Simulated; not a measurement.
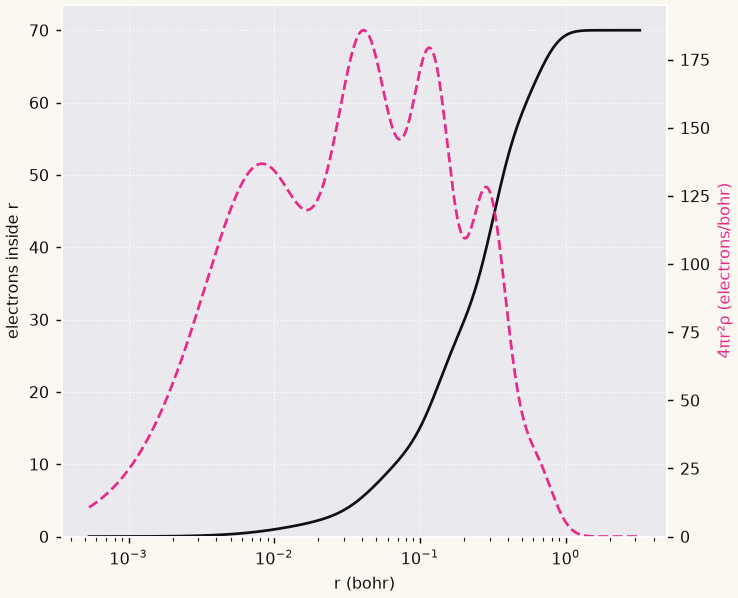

Pu²⁴⁺ (Z = 94, 70 electrons); electrons: [Xe] 4f14 5d2. Method: scalar-relativistic Kohn-Sham, r2SCAN, spin-unpolarised, spherical densities, finite nucleus; computed with the in-house radial solver.

```
Z 94
configuration [Xe] 4f14 5d2 6s0 6p0 5f0
relativity scalar-relativistic
functional r2scan,r2scan
spin unpolarised
nucleus finite rms 5.8948 fm
c 137.035999084
```

The run was one of a batch (task.json lists them), launched with:
```bash
python run_ks.py task.json out
```

The plot shows the number of electrons inside radius r (solid) and the radial density 4πr²ρ (dashed).

Q: What does the plot show?

Answer: The count levels off at 70 electrons. Half of them lie within 0.246 bohr, 90 % within 0.621 bohr and 99 % within 0.998 bohr. The radial density has minima at 0.0167, 0.0726 and 0.204 bohr, where the count stands at 1.8, 10.8 and 30.2; these part the shells that the density resolves.

Run time: the run behind this took 5.6 s of wall time on one thread of Arm Neoverse N1. The host was shared with other jobs, which can slow a run.
